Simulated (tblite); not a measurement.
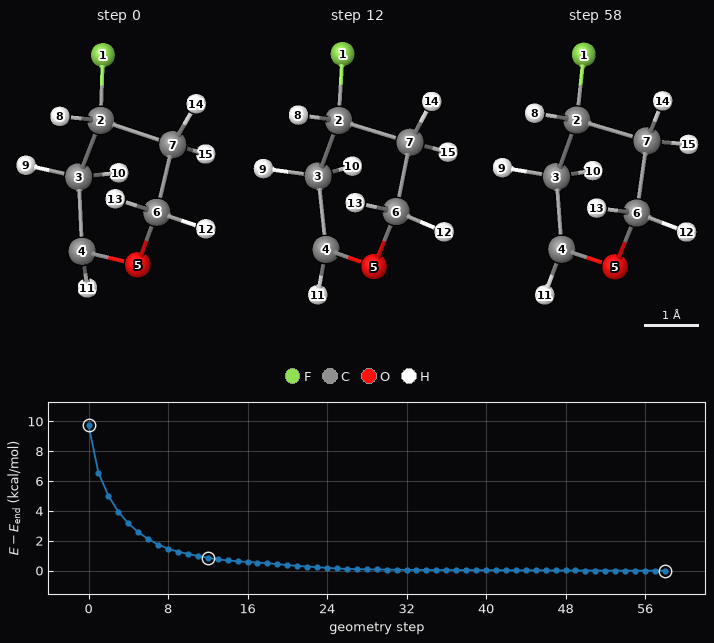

Frames of a relaxation of C₅H₈FO (multiplicity 2), marked on the history of the run. Style: ball-and-stick. Shown from a free direction.

Computed with GFN2-xTB geometry optimisation, gas phase (tblite 0.8.0). 

### What happens along the run?

The atom that moves furthest after the best rigid fit is H11 (0.44 Å). Largest moves by element: H 0.44 Å, C 0.11 Å, F 0.11 Å, O 0.05 Å. Among the contacts that change: O5–C6 1.372 → 1.410 Å, C4–H11 1.109 → 1.076 Å, C2–H8 1.124 → 1.098 Å, C3–C4 1.512 → 1.490 Å. Bond angles that change, for instance: C3–C4–H11 106.1° → 119.7°, O5–C6–H13 114.9° → 109.1°, C3–C4–O5 116.0° → 121.6°. The energy falls by 9.76 kcal/mol in 58 geometry steps. From step 0 to 12: H11 moves most (0.23 Å), energy −8.90 kcal/mol. From step 12 to 58: H11 moves most (0.24 Å), energy −0.86 kcal/mol.

| step | E − E(0), kcal/mol |
| --- | --- |
| 0 | 0.00 |
| 1 | -3.20 |
| 2 | -4.73 |
| 3 | -5.81 |
| 4 | -6.58 |
| 5 | -7.18 |
| 6 | -7.64 |
| 7 | -8.01 |
| 8 | -8.28 |
| 9 | -8.48 |
| 10 | -8.63 |
| 13 | -9.00 |
| 15 | -9.13 |
| 18 | -9.26 |
| 20 | -9.38 |
| 23 | -9.53 |
| 25 | -9.61 |
| 28 | -9.67 |
| 30 | -9.69 |
| 33 | -9.71 |
| 35 | -9.71 |
| 38 | -9.72 |
| 40 | -9.73 |
| 43 | -9.73 |
| 45 | -9.74 |
| 48 | -9.75 |
| 50 | -9.75 |
| 53 | -9.76 |
| 55 | -9.76 |
| 58 | -9.76 |

The GFN2-xTB geometry optimisation behind this (15 atoms in its input) took 0.28 s of wall time on one thread of Arm Neoverse V1, with a peak memory of 0.17 GiB. The host was shared with other jobs.
